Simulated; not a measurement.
## The 1T-GeS2 monolayer between two gates

Aim: charge, voltage and capacitance of the 1T-GeS2 monolayer in a field-effect set-up.

Method: plane-wave DFT, LDA, built-in PAW.

### Step 1. The structure

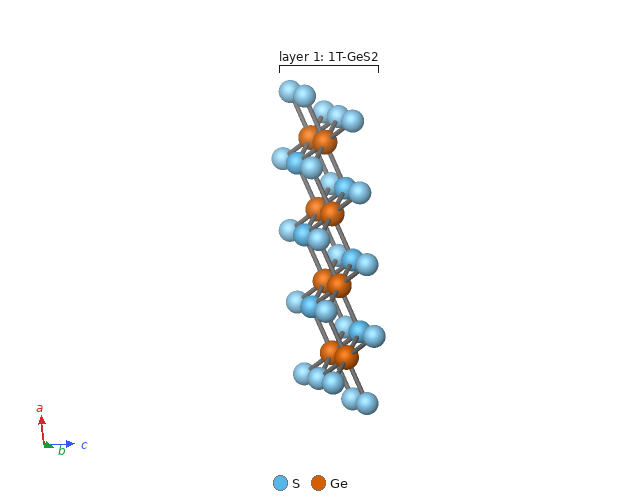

Start, viewed from the side, with the c axis across the page; sulfur blue, germanium orange. 3×1×1 cells are drawn. Some periodic images of atoms are drawn too.

The cell holds 3 atoms: 2 S and 1 Ge. Its edges and angles: a = 3.450 Å, b = 3.450 Å, c = 34.589 Å, α = 90.0°, β = 90.0°, γ = 120.0°. Vacuum lies along c.

### Step 2. Relaxation

The starting cell is a guess, so the in-plane lattice and the atoms are relaxed first, with the slab cut off from its images along the normal.

input.yaml reads:

```yaml
crystal:
  lattice:
    - [3.45, 0.0, 0.0]
    - [-1.725, 2.9877876431, 0.0]
    - [0.0, 0.0, 34.5888543835]
  atoms:
    - { symbol: S, position: [0.6666666667, 0.3333333333, 0.4741411733] }
    - { symbol: Ge, position: [0.0, 0.0, 0.5] }
    - { symbol: S, position: [0.3333333333, 0.6666666667, 0.5258588267] }
  periodic: [true, true, false]
kpoints:
  mp_grid: { grid: [12, 12, 1] }
hamiltonian:
  xc: lda
scf:
  occupations: { method: fermi_dirac, width: 0.05 }
  convergence: { dr2_threshold: 1.0e-09 }
relax:
  f_tol: 0.004
  max_steps: 90
  cell: {}
output:
  write_potential: true
  write_density: true
  volumetric_format: npy
```

On the command line:

```console
$ dft run input.yaml --threads 4 --pin off --max-ram 6144MiB --backend cpu --events-out ev --progress --plain --runs-dir out
```

Numbers of over 12 decimals in the logs are rounded to 6 here.

Log:

```text
Warning: relax.cell: scf.convergence.dr2_threshold = 1e-9 eV is looser than the 2.15862920333e-10 eV advised for a relaxation that steers and ends on the stress (1e-10 eV for each atom of the cell: 3, times the square of relax.cell.stress_2d_tol = 0.05 N/m over 11.8 Å (the atoms' height at the walk's start and 5 Å past either face), 4.241e-2 GPa, over a crystal's default 0.05). What an SCF threshold leaves in a stress goes as its square root, and in the free energy as the threshold itself, and one threshold admits the most on a small cell: [figures from the program's tests cut] Set scf.convergence.dr2_threshold to 2.15862920333e-10 eV or tighter. [rest of the remark cut]
Engine: dft, x86_64-unknown-linux-gnu
Pseudopotentials: kind: paw
Pseudopotential: S, paw, valence charge 6, recommended cutoff 420 eV (normal), S.paw
Pseudopotential: Ge, paw, valence charge 14, recommended cutoff 420 eV (normal), Ge.paw
Functional definition: SPW92
  exchange = slater_x
  correlation = pw_c
Crystal: 3 atoms, lattice volume = 356.537 Å³
Basis set: ecut = 420 eV, 6907 PW (Γ)
Bands: 17, of which v1, the nominal top of the filled ones, is band 13 counted from 1 (12 counted from 0)
Symmetry: 12 space group operations
Space group: P-3m1 (ITA 164), of the structure as read, at distance tolerance 7.1e-5 Å
k-points: 19 of 144
Non-local potential: S, projectors of the file, l = 0: 2, l = 1: 2, l = 2: 2
Non-local potential: Ge, projectors of the file, l = 0: 2, l = 1: 2, l = 2: 3, l = 3: 1
PAW form: soft (Blöchl's): semilocal exchange-correlation on the pseudo side does not see the compensation charge
PAW frozen core: S, regenerated for the run's functional, and the local potential with it (the file was generated under x = pbe(κ = 0.804, μ = 0.219515), c = pbe(β = 0.066725))
PAW frozen core: Ge, regenerated for the run's functional, and the local potential with it (the file was generated under x = pbe(κ = 0.804, μ = 0.219515), c = pbe(β = 0.066725))
PAW one-centre angular grid: S, 110 points (default); XC on 64 Gauss nodes
PAW one-centre angular grid: Ge, 590 points (default); XC on 64 Gauss nodes
Initial density: superposition of atomic densities (neutral atoms: chi_scale 0, normalization atom), corrected by the library's trained network
Initial wavefunctions: pseudopotential atomic-orbital guess
Functional: x = slater, c = lda
SCF iter   1: F=—  HF=-5952.655961 eV  |F-HF|=—  |Δ(HF+E_count)|=         —  Δρ=3.24e-3  dr2=3.41e-2  ethr=1.77e-3  ⟨swp⟩=13.5  Hψ=3102  notcnv=0
preconditioner: auto → Resta (q_TF=auto, 1.763 Å⁻¹)  ε∞=1.5  [insulator: Δε(μ)=0.967 eV  Ē_g=11.435 eV  σ=0.050 eV  W_gap=1.00  n_scr=18 (ndim 8)  ℏωp=7.9 eV  f_vac=0.828  D(μ)=0.00/eV (n_scr^D=0)  ε∞_Penn≈1.5  vacuum switching on, ρ_ref=9.5e-3 e/Å³]
SCF iter   2: F=—  HF=-5952.647068 eV  |F-HF|=—  |Δ(HF+E_count)|=   8.89e-3  Δρ=1.20e-3  dr2=3.10e-3  ethr=1.31e-4  ⟨swp⟩=3.9  Hψ=879  notcnv=0
SCF iter   3: F=—  HF=-5952.646852 eV  |F-HF|=—  |Δ(HF+E_count)|=   2.16e-4  Δρ=4.70e-4  dr2=5.15e-4  ethr=1.19e-5  ⟨swp⟩=2.7  Hψ=695  notcnv=0
SCF iter   4: F=—  HF=-5952.647016 eV  |F-HF|=—  |Δ(HF+E_count)|=   1.64e-4  Δρ=9.26e-5  dr2=2.45e-5  ethr=1.98e-6  ⟨swp⟩=3.9  Hψ=792  notcnv=0
SCF iter   5: F=—  HF=-5952.647031 eV  |F-HF|=—  |Δ(HF+E_count)|=   1.51e-5  Δρ=1.94e-5  dr2=1.05e-6  ethr=9.43e-8  ⟨swp⟩=3.3  Hψ=708  notcnv=0
SCF iter   6: F=—  HF=-5952.647011 eV  |F-HF|=—  |Δ(HF+E_count)|=   1.95e-5  Δρ=4.89e-6  dr2=1.10e-7  ethr=4.05e-9  ⟨swp⟩=3.5  Hψ=793  notcnv=0
SCF iter   7: F=—  HF=-5952.647011 eV  |F-HF|=—  |Δ(HF+E_count)|=   4.37e-8  Δρ=9.66e-7  dr2=3.04e-9  ethr=4.21e-10  ⟨swp⟩=2.9  Hψ=669  notcnv=0
SCF iter   8: F=-5952.647011 eV  HF=-5952.647011 eV  |F-HF|=1.56e-10  |Δ(HF+E_count)|=   1.13e-8  Δρ=1.87e-7  dr2=1.13e-10  ethr=3.85e-12  ⟨swp⟩=13.3  Hψ=2806  notcnv=0
SCF 1 converged in 8 iterations: F = -5952.647011 eV  dr2 = 1.13e-10
  greatest PAW one-centre occupation: 0.999 electrons in one spin orbital (limit 2), on the Ge atom at site 1 (counted from 0), in its partial waves of l = 2
relax step   1: F+E_penalty+E_count = -5952.64701140 eV  Δ(F+E_penalty+E_count) = +0.000e0 eV  max|allowed force component| = 5.638e0 eV/Å  Δτ_max = 0.0000 Å  P = +20.618 N/m  Ω = 356.537 Å³  fix = [c, alpha, beta]  reactions: c +0.000 N/m  (8 SCF iters, accepted)
Crystal: 3 atoms, lattice volume = 362.635 Å³
Basis set: ecut = 420 eV, 7057 PW (Γ)
Initial density: handed on by an earlier stage of this run
Initial wavefunctions: those handed on with the density
iter 1 solved again at ethr=7.34e-4 eV; its pass at ethr=3.10e-3 eV (dr2=1.91e-1 eV) is discarded
SCF iter   1: F=—  HF=-5954.558161 eV  |F-HF|=—  |Δ(HF+E_count)|=         —  Δρ=5.81e-3  dr2=1.87e-1  ethr=7.34e-4  ⟨swp⟩=2.0  Hψ=2941  notcnv=0
preconditioner: auto → Resta (q_TF=auto, 1.758 Å⁻¹)  ε∞=1.5  [insulator: Δε(μ)=1.082 eV  Ē_g=10.817 eV  σ=0.050 eV  W_gap=1.00  n_scr=18 (ndim 8)  ℏωp=7.8 eV  f_vac=0.818  D(μ)=0.00/eV (n_scr^D=0)  ε∞_Penn≈1.5  vacuum switching on, ρ_ref=8.5e-3 e/Å³]
SCF iter   2: F=—  HF=-5954.511291 eV  |F-HF|=—  |Δ(HF+E_count)|=   4.69e-2  Δρ=2.40e-3  dr2=1.45e-2  ethr=7.20e-4  ⟨swp⟩=3.5  Hψ=647  notcnv=0
SCF iter   3: F=—  HF=-5954.508474 eV  |F-HF|=—  |Δ(HF+E_count)|=   2.82e-3  Δρ=1.34e-3  dr2=2.44e-3  ethr=5.58e-5  ⟨swp⟩=2.8  Hψ=645  notcnv=0
SCF iter   4: F=—  HF=-5954.508230 eV  |F-HF|=—  |Δ(HF+E_count)|=   2.44e-4  Δρ=2.64e-4  dr2=1.26e-4  ethr=9.37e-6  ⟨swp⟩=2.4  Hψ=539  notcnv=0
SCF iter   5: F=—  HF=-5954.508141 eV  |F-HF|=—  |Δ(HF+E_count)|=   8.93e-5  Δρ=6.80e-5  dr2=9.40e-6  ethr=4.86e-7  ⟨swp⟩=3.1  Hψ=688  notcnv=0
SCF iter   6: F=—  HF=-5954.508139 eV  |F-HF|=—  |Δ(HF+E_count)|=   1.58e-6  Δρ=1.10e-5  dr2=3.06e-7  ethr=3.62e-8  ⟨swp⟩=3.1  Hψ=719  notcnv=0
SCF iter   7: F=—  HF=-5954.508118 eV  |F-HF|=—  |Δ(HF+E_count)|=   2.15e-5  Δρ=2.76e-6  dr2=2.40e-8  ethr=1.18e-9  ⟨swp⟩=3.5  Hψ=748  notcnv=0
SCF iter   8: F=-5954.508118 eV  HF=-5954.508118 eV  |F-HF|=3.27e-10  |Δ(HF+E_count)|=   2.58e-8  Δρ=3.81e-7  dr2=5.19e-10  ethr=3.85e-12  ⟨swp⟩=10.9  Hψ=3151  notcnv=0
SCF 2 converged in 8 iterations: F = -5954.508118 eV  dr2 = 5.19e-10
relax step   2: F+E_penalty+E_count = -5954.50811756 eV  Δ(F+E_penalty+E_count) = -1.861e0 eV  max|allowed force component| = 3.167e0 eV/Å  Δτ_max = 0.1956 Å  P = +5.843 N/m  Ω = 362.635 Å³  energy of the carried Pulay correction = -2.481e-4 eV  fix = [c, alpha, beta]  reactions: c +0.000 N/m  (8 SCF iters, accepted)
Crystal: 3 atoms, lattice volume = 357.646 Å³
Basis set: ecut = 420 eV, 6961 PW (Γ)
iter 1 solved again at ethr=3.91e-4 eV; its pass at ethr=3.10e-3 eV (dr2=1.02e-1 eV) is discarded
SCF iter   1: F=—  HF=-5955.339636 eV  |F-HF|=—  |Δ(HF+E_count)|=         —  Δρ=5.18e-3  dr2=9.04e-2  ethr=3.91e-4  ⟨swp⟩=2.1  Hψ=2994  notcnv=0
preconditioner: auto → Resta (q_TF=auto, 1.763 Å⁻¹)  ε∞=1.6  [insulator: Δε(μ)=0.921 eV  Ē_g=10.397 eV  σ=0.050 eV  W_gap=1.00  n_scr=18 (ndim 8)  ℏωp=7.9 eV  f_vac=0.807  D(μ)=0.00/eV (n_scr^D=0)  ε∞_Penn≈1.6  vacuum switching on, ρ_ref=7.8e-3 e/Å³]
SCF iter   2: F=—  HF=-5955.316885 eV  |F-HF|=—  |Δ(HF+E_count)|=   2.28e-2  Δρ=2.32e-3  dr2=1.36e-2  ethr=3.48e-4  ⟨swp⟩=3.3  Hψ=606  notcnv=0
SCF iter   3: F=—  HF=-5955.313820 eV  |F-HF|=—  |Δ(HF+E_count)|=   3.07e-3  Δρ=1.10e-3  dr2=2.72e-3  ethr=5.22e-5  ⟨swp⟩=2.6  Hψ=585  notcnv=0
SCF iter   4: F=—  HF=-5955.313259 eV  |F-HF|=—  |Δ(HF+E_count)|=   5.61e-4  Δρ=1.30e-4  dr2=4.52e-5  ethr=1.04e-5  ⟨swp⟩=2.5  Hψ=506  notcnv=0
SCF iter   5: F=—  HF=-5955.313256 eV  |F-HF|=—  |Δ(HF+E_count)|=   3.78e-6  Δρ=3.16e-5  dr2=2.41e-6  ethr=1.74e-7  ⟨swp⟩=3.4  Hψ=680  notcnv=0
SCF iter   6: F=—  HF=-5955.313235 eV  |F-HF|=—  |Δ(HF+E_count)|=   2.05e-5  Δρ=4.36e-6  dr2=3.84e-8  ethr=9.28e-9  ⟨swp⟩=3.6  Hψ=694  notcnv=0
SCF iter   7: F=—  HF=-5955.313235 eV  |F-HF|=—  |Δ(HF+E_count)|=   3.41e-8  Δρ=2.05e-6  dr2=1.10e-8  ethr=1.48e-10  ⟨swp⟩=3.1  Hψ=713  notcnv=0
SCF iter   8: F=-5955.313235 eV  HF=-5955.313235 eV  |F-HF|=3.31e-10  |Δ(HF+E_count)|=   1.33e-8  Δρ=3.03e-7  dr2=3.51e-10  ethr=3.85e-12  ⟨swp⟩=10.6  Hψ=2998  notcnv=0
SCF 3 converged in 8 iterations: F = -5955.313235 eV  dr2 = 3.51e-10
relax step   3: F+E_penalty+E_count = -5955.31323508 eV  Δ(F+E_penalty+E_count) = -8.051e-1 eV  max|allowed force component| = 9.810e-1 eV/Å  Δτ_max = 0.1946 Å  P = -1.030 N/m  Ω = 357.646 Å³  energy of the carried Pulay correction = -4.542e-5 eV  fix = [c, alpha, beta]  reactions: c -0.000 N/m  (8 SCF iters, accepted)
[...]
relax step   4: F+E_penalty+E_count = -5955.39539581 eV  Δ(F+E_penalty+E_count) = -8.216e-2 eV  max|allowed force component| = 7.004e-1 eV/Å  Δτ_max = 0.1571 Å  P = +0.173 N/m  Ω = 334.324 Å³  energy of the carried Pulay correction = +9.409e-4 eV  fix = [c, alpha, beta]  reactions: c +0.000 N/m  (8 SCF iters, accepted)
[...]
relax step   5: F+E_penalty+E_count = -5955.43480834 eV  Δ(F+E_penalty+E_count) = -3.941e-2 eV  max|allowed force component| = 1.378e-2 eV/Å  Δτ_max = 0.0620 Å  P = -0.490 N/m  Ω = 342.674 Å³  energy of the carried Pulay correction = +5.802e-4 eV  fix = [c, alpha, beta]  reactions: c -0.000 N/m  (8 SCF iters, accepted)
[...]
relax step   6: F+E_penalty+E_count = -5955.43625851 eV  Δ(F+E_penalty+E_count) = -1.450e-3 eV  max|allowed force component| = 3.734e-3 eV/Å  Δτ_max = 0.0043 Å  P = -0.005 N/m  Ω = 339.883 Å³  energy of the carried Pulay correction = +6.998e-4 eV  fix = [c, alpha, beta]  reactions: c -0.000 N/m  (6 SCF iters, accepted)
Initial wavefunctions: pseudopotential atomic-orbital guess (no wavefunctions were taken with the density)
iter 1 solved again at ethr=1.40e-6 eV; its pass at ethr=3.10e-3 eV (dr2=3.64e-4 eV) is discarded
SCF iter   1: F=—  HF=-5955.435840 eV  |F-HF|=—  |Δ(HF+E_count)|=         —  Δρ=1.61e-5  dr2=1.53e-7  ethr=1.40e-6  ⟨swp⟩=4.9  Hψ=4165  notcnv=0
eigensolver tolerance schedule: the retry pair's looser diagonalisation over-reported the residual by 2371.78 of it (diagonalisation noise at an unbounded share of the residual, at the tolerance the schedule requests for it); recorded, not acted on — ethr = c·dr2/N_el stays at c = 1.0e-1
preconditioner: auto → Resta (q_TF=auto, 1.778 Å⁻¹)  ε∞=1.6  [insulator: Δε(μ)=0.583 eV  Ē_g=10.377 eV  σ=0.050 eV  W_gap=0.99  n_scr=18 (ndim 8)  ℏωp=8.1 eV  f_vac=0.804  D(μ)=0.01/eV (n_scr^D=0)  ε∞_Penn≈1.6  vacuum switching on, ρ_ref=7.8e-3 e/Å³]
SCF iter   2: F=—  HF=-5955.435821 eV  |F-HF|=—  |Δ(HF+E_count)|=   1.93e-5  Δρ=9.32e-6  dr2=7.58e-8  ethr=5.90e-10  ⟨swp⟩=4.8  Hψ=1099  notcnv=0
SCF iter   3: F=—  HF=-5955.435821 eV  |F-HF|=—  |Δ(HF+E_count)|=   2.44e-8  Δρ=1.89e-6  dr2=4.17e-9  ethr=2.91e-10  ⟨swp⟩=2.0  Hψ=539  notcnv=0
SCF iter   4: F=—  HF=-5955.435821 eV  |F-HF|=—  |Δ(HF+E_count)|=  2.09e-10  Δρ=4.06e-7  dr2=1.29e-9  ethr=3.85e-12  ⟨swp⟩=16.6  Hψ=3162  notcnv=0
SCF iter   5: F=-5955.435821 eV  HF=-5955.435821 eV  |F-HF|=7.46e-11  |Δ(HF+E_count)|=  4.02e-10  Δρ=8.28e-8  dr2=4.38e-11  ethr=3.85e-12  ⟨swp⟩=9.1  Hψ=2009  notcnv=0
SCF 7 converged in 5 iterations: F = -5955.435821 eV  dr2 = 4.38e-11
relax step   7: F+E_penalty+E_count = -5955.43582053 eV  Δ(F+E_penalty+E_count) = +4.380e-4 eV  max|allowed force component| = 3.964e-3 eV/Å  Δτ_max = 0.0000 Å  P = -0.013 N/m  Ω = 339.883 Å³  fix = [c, alpha, beta]  reactions: c -0.000 N/m  stress off target by 1.26e-2 N/m on what of the cell is left free  SCF on the basis re-selected at this cell (its energy is not comparable with the rows above)  (5 SCF iters)
basis re-selected at this cell: Δ(F+E_penalty+E_count) = +4.380e-4 eV, ΔP = -0.008 N/m vs the last step (what re-selecting the basis moved, of the pressure what is left beyond the Pulay correction that the steps carried, after the strain that the cell walked since its last selection, with what the two solves' SCF thresholds leave and, on support functions, any second-order correction that the steps lacked; it is no m [...]
WARN: The output density's exchange-correlation potential varies sharply where the density is thin. Do not read a vacuum level from v_tot or v_xc, or from such a field of the output density. On a cell that repeats whose density bears no net charge and no dipole along the vacuum's axis use v_es (v_loc + v_h of the components); under efield.dipole_correction with no amplitude use v_es + v_field, which holds any externa [...]
SCF converged after 5 iterations
Free energy (F): -5955.435821 eV
Harris-Foulkes:  -5955.435821 eV  (|F-HF|=7.46e-11)
Internal energy: -5955.435658 eV  (E = F + TS)
E sigma→0 (E₀):  -5955.435739 eV
Entropy (-TS):   -0.000162 eV (-0.054 meV/atom)
Fermi energy:    -6.183363 eV
--- Per-component energies (eV) ---
  E_band       = -503.885191
  E_kinetic    = 327.400759
  E_local      = -48777.053261  (includes V_loc(G=0)·N_el)
  E_nonlocal   = 483.870455
  E_hartree    = 24017.722529
  E_xc         = -267.547621
  E_vxc        = -240.536393  (∫ρ·V_xc dr)
  E_paw        = -3081.926435  (= ΣΔE_a)
  E_vpaw       = -333.011370  (= ΣTr[D̂ρ^β])
  E_aug_tail   = 0.000324  (compensation charges beyond the density's cutoff)
  E_ewald      = 21339.882871
  E_core_change = 2.214721  (= ΣΔE_core)
  E_smearing   = -0.000162  (= −TS)
  E_closure    = 0.000000  (closes the sum)
  Σ components = -5955.435821   (vs F -5955.435821, Δ=0.00e0)
--- Forces (eV/Å), atoms counted from 1 ---
  atom   1  S      0.00000000    -0.00000000    -0.00396408
  atom   2  Ge     0.00000000    -0.00000000     0.00000000
  atom   3  S      0.00000000     0.00000000     0.00396408
  max |Σ_I F_I| component: 8.67e-19 eV/Å
--- 2D stress c σ (N/m, compression-positive) ---
       -0.012645       0.000000      -0.000000
       -0.000000      -0.012645       0.000000
       -0.000000       0.000000      -0.000000
  P = ½ c Tr σ = -0.0126 N/m
--- Band table (eV; the first three rows and the last of 19) ---
  k-point 0: bands = [... 9 lower, -7.0776, -7.0776, -6.6881, -6.6881, -4.0762, -2.4783, -1.6431, -1.6431]
  k-point 1: bands = [... 9 lower, -7.8529, -7.4602, -7.0684, -6.5300, -3.6878, -2.0870, -1.5884, -1.4313]
  k-point 2: bands = [... 9 lower, -8.0577, -8.0253, -7.7496, -6.5042, -3.7565, -1.7873, -0.9212, -0.6912]
  k-point 18: bands = [... 9 lower, -11.1734, -10.8319, -7.6187, -7.6187, -4.4491, -0.5168, -0.5168, 0.7660]
  the weakly bound empty levels are not read free of the cell's end (no_gap_told)
--- Relaxed structure (6 steps of the walk, 6 accepted, 1 SCFs on fresh bases) ---
  F+E_penalty+E_count = -5955.43582053 eV   max|allowed force component| = 3.964e-3 eV/Å   (the final SCF, on the basis selected at the relaxed cell)
  cell:  # Å, volume = 339.8833 Å³
    - [3.368461, 0, 0]
    - [-1.684230, 2.917173, 0]
    - [0, 0, 34.5888543835]
  atoms:
    - { symbol: S, position: [0.666667, 0.333333, 0.459990] }
    - { symbol: Ge, position: [0, 0, 0.5] }
    - { symbol: S, position: [0.333333, 0.666667, 0.540010] }
```

Run time: 12 s. Hardware: 4 threads of Intel Xeon Platinum 8488C (Sapphire Rapids), shared host; peak memory 0.67 GiB.

The steps of the relaxation:

| step | energy less that of the first step (eV) | largest force component (eV/Å) | volume (Å³) |
| --- | --- | --- | --- |
| 1 | 0.0000 | 5.6382 | 356.54 |
| 2 | -1.8611 | 3.1675 | 362.63 |
| 3 | -2.6662 | 0.9810 | 357.65 |
| 4 | -2.7484 | 0.7004 | 334.32 |
| 5 | -2.7878 | 0.0138 | 342.67 |
| 6 | -2.7892 | 0.0037 | 339.88 |
| 7* | -2.7888 | 0.0040 | 339.88 |

Relaxation steps marked * repeat the geometry before them on a plane-wave basis chosen anew for their cell, so energy and pressure can jump there.

The run keeps the 12 symmetry operations that it works with, so distortions that break them were not tested.

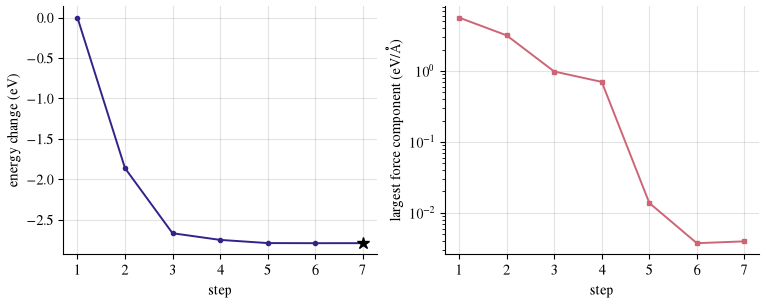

Energy and largest force along the relaxation. Stars mark steps on a basis chosen anew.

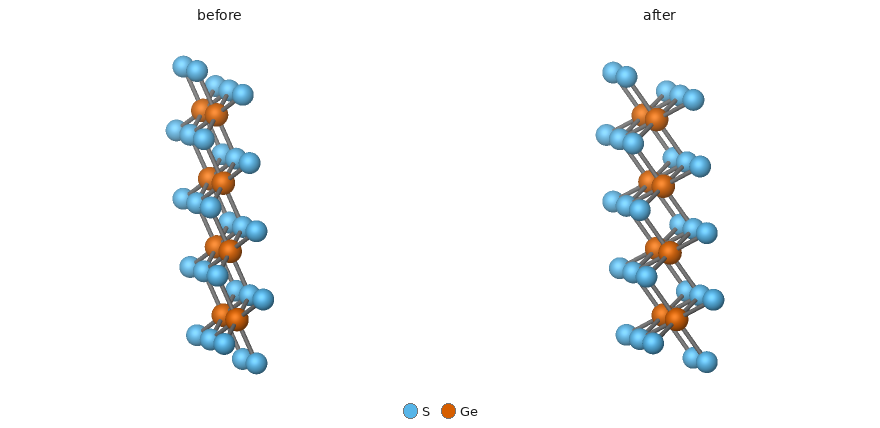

Before and after, at one scale.

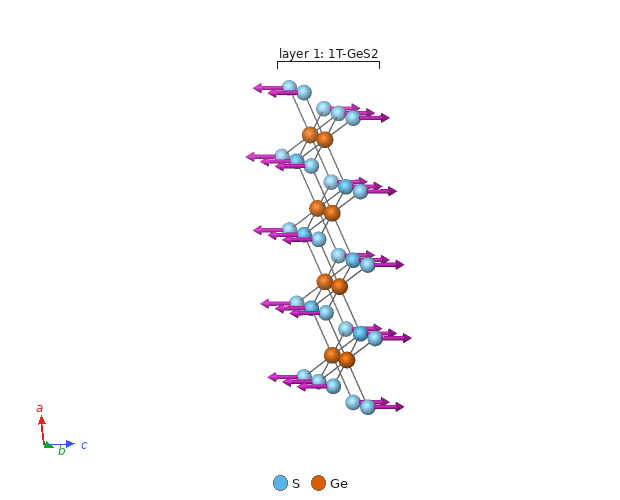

Displacements in the relaxation, exaggerated, measured against the changing cell; the longest in the cell stands for 0.49 Å. 3×1×1 cells are drawn. Some periodic images of atoms are drawn too.

| cell as run | before | after | change |
| --- | --- | --- | --- |
| a (Å) | 3.450 | 3.368 | -2.4 % |
| b (Å) | 3.450 | 3.368 | -2.4 % |

The atoms that moved most (Å, along periodic axes as changes of fractional coordinates times the final cell, across vacuum about the mean position):

| atom | dx | dy | dz | length |
| --- | --- | --- | --- | --- |
| S3 | 0.000 | 0.000 | 0.489 | 0.489 |
| S1 | 0.000 | 0.000 | -0.489 | 0.489 |

The relaxed structure:

```xyz
3
Lattice="3.3685 0.0000 0.0000 -1.6842 2.9172 0.0000 0.0000 0.0000 34.5889" Properties=species:S:1:pos:R:3
S     1.6842    0.9724   15.9105
Ge    0.0000    0.0000   17.2944
S     0.0000    1.9448   18.6783
```

This step gave:

| Item | Value |
| --- | --- |
| energy at zero smearing | -5955.4357 eV |

The lattice constant a goes from 3.450 to 3.368 Å.

(Part 1 of 4 ends here.)

[Logs are printed without paths, hosts, clocks, repeated set-up lines and the standing remarks that a program may print on its own settings, such as how far it seeks lower states.]

[Hosts, paths, dates, database ids (printed as entryN), source tags and the programs' standing remarks are cut or masked in the printed files.]

[Maps of the electrostatic potential energy from the program leave out the sawtooth potential of an applied field or a dipole correction, so their vacuum need not be flat; planar profiles and work functions include it.]
